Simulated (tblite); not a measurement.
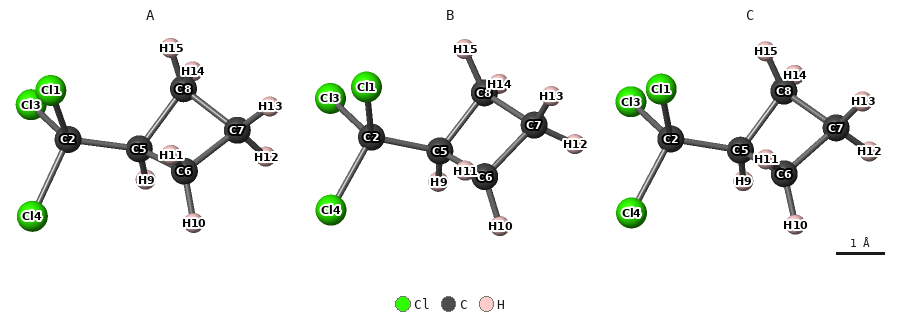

3 geometries from one relaxation of C₅H₇Cl₃, in shuffled order. Style: ball-and-stick. Shown from a free direction.

All numbers below come from tblite, GFN2-xTB geometry optimisation, gas phase. 

> Order the frames from highest to lowest energy.

A, C, B. They are steps 0, 23, 44, at +0.157 eV, +0.020 eV relative to the last. Over 44 geometry steps the energy falls by 0.157 eV. H13 moves most after the best rigid fit: 0.53 Å. Largest moves by element: H 0.53 Å, Cl 0.35 Å, C 0.20 Å. Among the contacts that change: C5–C6 1.564 → 1.539 Å, C2–C5 1.523 → 1.512 Å, C2–Cl3 1.794 → 1.783 Å, C7–C8 1.547 → 1.537 Å. Bond angles that change, for instance: C5–C8–H15 116.2° → 112.8°, C6–C5–C8 86.4° → 89.6°, C2–C5–C6 120.1° → 117.0°.

The GFN2-xTB geometry optimisation behind this (15 atoms in its input) took 0.61 s of wall time on one thread of Arm Neoverse N1, with a peak memory of 0.18 GiB. The host was shared with other jobs.
